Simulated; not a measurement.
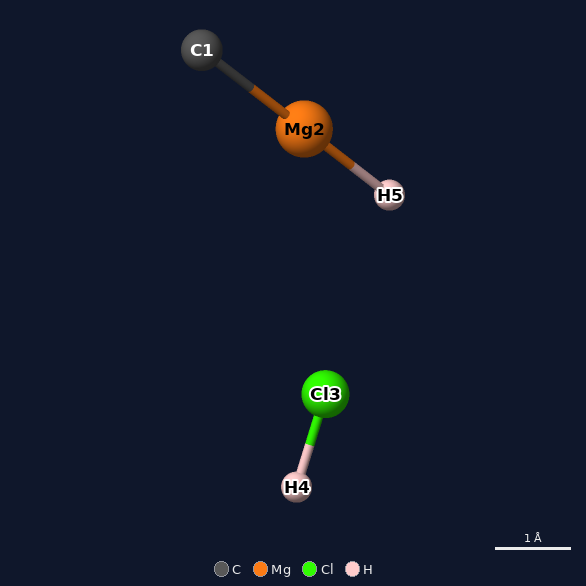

Numbered structure. State: charge −1, singlet. The geometry was computed by an optimisation with PBE-D4/def2-SVPD. No frequency run is at hand to confirm it as a minimum.

Give the bond lengths.

| bond | length (Å) |
| --- | --- |
| C1–Mg2 | 2.148 |
| Mg2–H5 | 1.795 |
| Cl3–H4 | 1.318 |

Time and hardware: the calculation behind this (5 atoms in its input) took 2.4 min of wall time on 2 threads of Arm Neoverse V2. The host was shared, so the time is rough. The program was a development build.
